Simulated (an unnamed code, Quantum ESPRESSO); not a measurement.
# 1T-ZrS2, 3 layers, AA stacking: the gap along the path at a withheld member of a series

How the rows were computed: Quantum ESPRESSO 7.5, PBE, GBRV ultrasoft. Cell and atoms are relaxed without a field with a D3(BJ) correction and then held. Sawtooth field with dipole correction, 17 Å of vacuum in the starting cell, Fermi-Dirac smearing of 0.002 Ry; bands along a path at each field. The series steps the field along the normal.

| field along the normal | gap along the path (eV) |
| --- | --- |
| 0 V/Å | 0.987 |
| 0.05 V/Å | 0.954 |
| 0.1 V/Å | 0.886 |
| 0.2 V/Å | 0.720 |
| 0.3 V/Å | 0.543 |

**Question.** What is the gap along the path at 0.4 V/Å?

**Worked estimate.** The rows at 0.2 V/Å and 0.3 V/Å give a slope of (0.543 − (0.720))/(0.3 − (0.2)) = −1.77, so a straight line gives 0.366 eV. A parabola through these and the row at 0.1 V/Å gives 0.355 eV.

**The withheld run.** 0.364 eV. The line misses by +0.002 and the parabola by −0.009 eV. Both misses are under 5 % of the step from the nearer row.

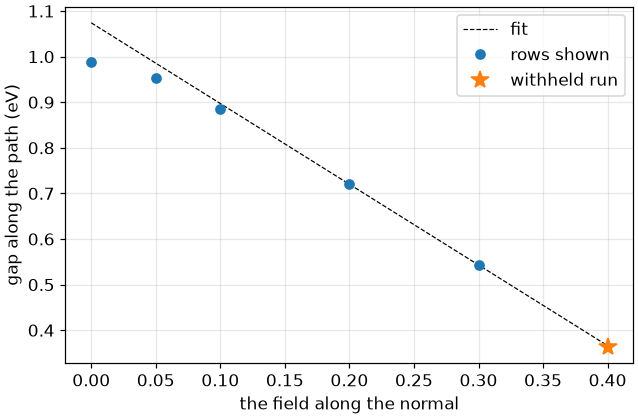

The rows shown, the fit and the withheld run.

**Limits.** Ions are held; semilocal gaps are too small; in strong fields empty levels can belong to the vacuum; one stacking. Members without a usable value, or on the other side of zero field or charge, are not listed.

Wall times in the study that this comes from, which may hold more runs than are used here (PBE, ZrS2, 9 atoms), all on 4 MPI ranks of Arm Neoverse V1, shared host:

| program | run | k-mesh | cutoff | runs | wall time |
| --- | --- | --- | --- | --- | --- |
| Quantum ESPRESSO's pw.x | SCF | 12×12×1 | 40 Ry | 11 | 6 to 15 min each |
| Quantum ESPRESSO's pp.x | post-processing | – | – | 11 | 1.2 s each |
| Quantum ESPRESSO's pw.x | bands at fixed density | – | 40 Ry | 11 | 95 s to 1.7 min each |

Each time is that of one step. Some steps read the files of earlier runs, which need not all be listed here.
